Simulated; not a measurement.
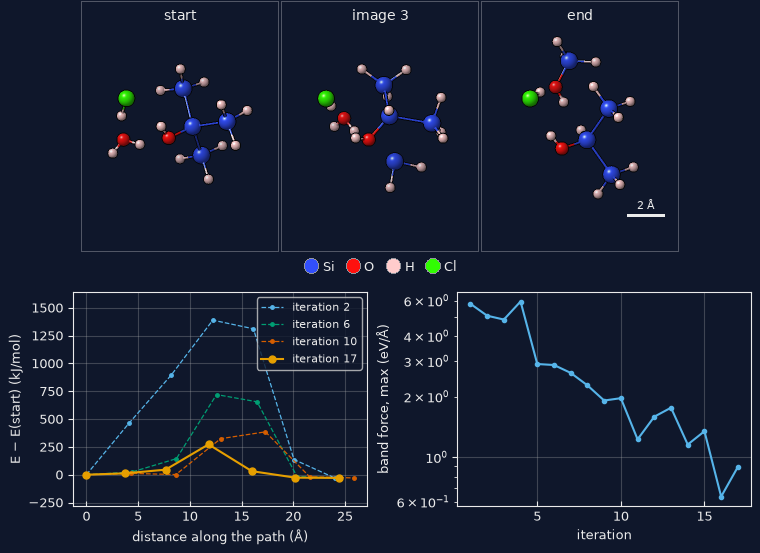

NEB run on Si4H13O2Cl. Images are numbered from 0 (start) to 6 (end). The plot follows the band through its iterations. A ball-and-stick model, seen at a tilt.

Theory: RKS PBE0-D4/def2-SVP.

The input:
```yaml
crystal:
  periodic: [false, false, false]
  atoms:
    - {symbol: Si, position_ang: [-0.576525, -0.313758, -0.034701]}
    - {symbol: Si, position_ang: [0.782907, -0.983266, 1.759825]}
    - {symbol: Si, position_ang: [-2.824509, -0.459624, 0.622017]}
    - {symbol: Si, position_ang: [-0.201866, -1.733120, -1.857443]}
    - {symbol: O, position_ang: [-0.196257, 1.238703, -0.563125]}
    - {symbol: H, position_ang: [2.128349, 2.570738, 0.401844]}
    - {symbol: Cl, position_ang: [1.543764, 2.986047, 1.530362]}
    - {symbol: H, position_ang: [1.518421, 1.568690, -1.190753]}
    - {symbol: O, position_ang: [2.433332, 1.879151, -1.050809]}
    - {symbol: H, position_ang: [2.222001, -0.816287, 1.425934]}
    - {symbol: H, position_ang: [0.468810, -0.214950, 2.993249]}
    - {symbol: H, position_ang: [0.505382, -2.425057, 2.011904]}
    - {symbol: H, position_ang: [-3.112548, 0.511444, 1.713274]}
    - {symbol: H, position_ang: [-3.084225, -1.835970, 1.126483]}
    - {symbol: H, position_ang: [-3.742065, -0.183148, -0.516335]}
    - {symbol: H, position_ang: [-0.504674, -3.126538, -1.432901]}
    - {symbol: H, position_ang: [1.216831, -1.659202, -2.301629]}
    - {symbol: H, position_ang: [-1.081054, -1.376529, -3.003734]}
    - {symbol: H, position_ang: [-0.137459, 1.898836, 0.142665]}
    - {symbol: H, position_ang: [2.641386, 2.474042, -1.775726]}
basis:
  gaussian: {orbitals: def2-SVP}
hamiltonian: {xc: pbe0, dispersion: d4}
neb:
  images: 5
  climbing: true
  max_iterations: 30
  initial_path: idpp
  final_atoms:
    - {symbol: Si, position_ang: [-0.471750, -0.255518, -1.312870]}
    - {symbol: Si, position_ang: [2.062258, 0.339175, 2.649845]}
    - {symbol: Si, position_ang: [-1.771973, -0.433964, 0.636101]}
    - {symbol: Si, position_ang: [-1.110158, -1.841597, -2.908599]}
    - {symbol: O, position_ang: [-0.514681, 1.229305, -2.017789]}
    - {symbol: H, position_ang: [0.986066, 2.398177, 0.734120]}
    - {symbol: Cl, position_ang: [0.233488, 3.397892, 0.322208]}
    - {symbol: H, position_ang: [0.941181, -0.613174, -0.906949]}
    - {symbol: O, position_ang: [1.847771, 0.974231, 1.124849]}
    - {symbol: H, position_ang: [3.442247, -0.185742, 2.800389]}
    - {symbol: H, position_ang: [-2.527351, -1.632673, -3.306223]}
    - {symbol: H, position_ang: [1.091436, -0.758559, 2.889158]}
    - {symbol: H, position_ang: [-1.383847, 0.579575, 1.654124]}
    - {symbol: H, position_ang: [-1.567621, -1.790876, 1.216303]}
    - {symbol: H, position_ang: [-3.214266, -0.262736, 0.316376]}
    - {symbol: H, position_ang: [-0.977658, -3.192999, -2.298161]}
    - {symbol: H, position_ang: [-0.245029, -1.768989, -4.115612]}
    - {symbol: H, position_ang: [1.828556, 1.466178, 3.578533]}
    - {symbol: H, position_ang: [-0.384726, 2.000108, -1.448692]}
    - {symbol: H, position_ang: [1.736058, 0.352386, 0.393292]}
```

Run as
```bash
dft run in.yaml --threads 4 --pin off --events-out ev --progress --plain --max-ram 46080MiB --backend cuda --devices 0, --max-vram 37GiB
```

Question: Did the band converge, and can the barrier be trusted?

Answer: The result isn't final. The run hit its time limit after 17 iterations, unconverged. The largest component of the band force went from 5.8 to 0.9 eV/Å. The barrier read from it is provisional: over the last two iterations the highest image moved from 279.7 kJ/mol to 272.4 kJ/mol. The largest force component is 0.43 eV/Å at the start and 0.43 eV/Å at the end; unless such forces sit on atoms held in place, that end is no minimum, and the barrier measured from it can be far off. The settings are unsound (end atoms swapped), so the numbers of this run aren't to be trusted. The first iteration put the highest image at 1613.0 kJ/mol. The energy climbs by 272.4 kJ/mol to image 3 and then falls by 301.5 kJ/mol, so the end point sits at −29.1 kJ/mol.

The run took about 150 s of wall time on a shared GPU.

Hardware used: one NVIDIA H100 GPU, with 4 threads of AMD EPYC 7R13. The host and GPU were shared, and the program was a development build.
